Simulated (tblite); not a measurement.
Nudged elastic band of C7H4F2O

- system: C7H4F2O
- method: GFN2-xTB climbing-image nudged elastic band, gas phase (tblite 0.8.0)

It belongs to a series of runs on one base structure; here: constitutional isomer.

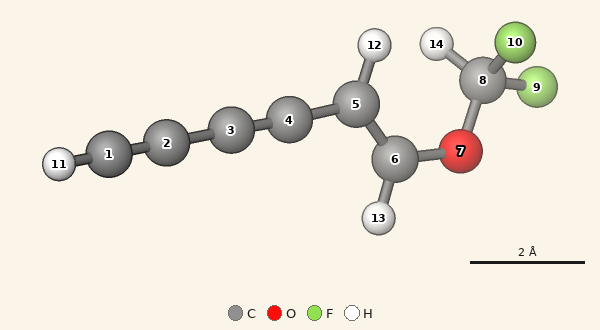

**Figure 1.** The structure (ball-and-stick view, seen at a tilt; atoms are numbered from 1 in the order of the input). Bond lengths as drawn: C–C 1.21 to 1.40 Å, C–F 1.34 to 1.36 Å, C–H 1.05 to 1.11 Å and C–O 1.35 to 1.38 Å.

**Key numbers**

| quantity | value |
| --- | --- |
| outcome | converged |
| forward barrier | 0.082 eV |
| hardware | 1 CPU thread, shared host |
| wall time | 5.3 s |
| peak memory | 0.18 GiB |

**Input file**
```
{"job": {"kind": "neb", "xc": "GFN2-xTB", "basis": "xTB", "atoms": [8, 7, 6, 5], "turn": 120}, "charge": 0, "multiplicity": 1}
C      4.786217    -0.650420    -0.632747
C      3.620968    -0.415858    -0.431894
C      2.312319    -0.149243    -0.203738
C      1.141303     0.099369    -0.014763
C     -0.207658     0.364978     0.259255
C     -1.024282     0.864262    -0.669592
O     -2.362055     1.151112    -0.531319
C     -3.005354     0.696454     0.565778
F     -4.319899     0.835323     0.360476
F     -2.715371     1.431493     1.670037
H      5.799605    -0.852880    -0.808812
H     -0.533487     0.152349     1.269321
H     -0.697941     1.116061    -1.667102
H     -2.795043    -0.363448     0.812933
```

The first line tells a small driver script what to run in tblite; the rest is the geometry in Å.

Launched with:
```bash
OMP_NUM_THREADS=1 python <driver script> task.json out
```

**The program's output**
```
image   E - E0 / eV
  0       0.0000
  1       0.0119
  2       0.0354
  3       0.0600
  4       0.0775
  5       0.0819
  6       0.0705
  7       0.0410
  8      -0.0000
```

Hardware used: one thread of Intel Xeon Platinum 8375C. The machine was shared with other jobs.
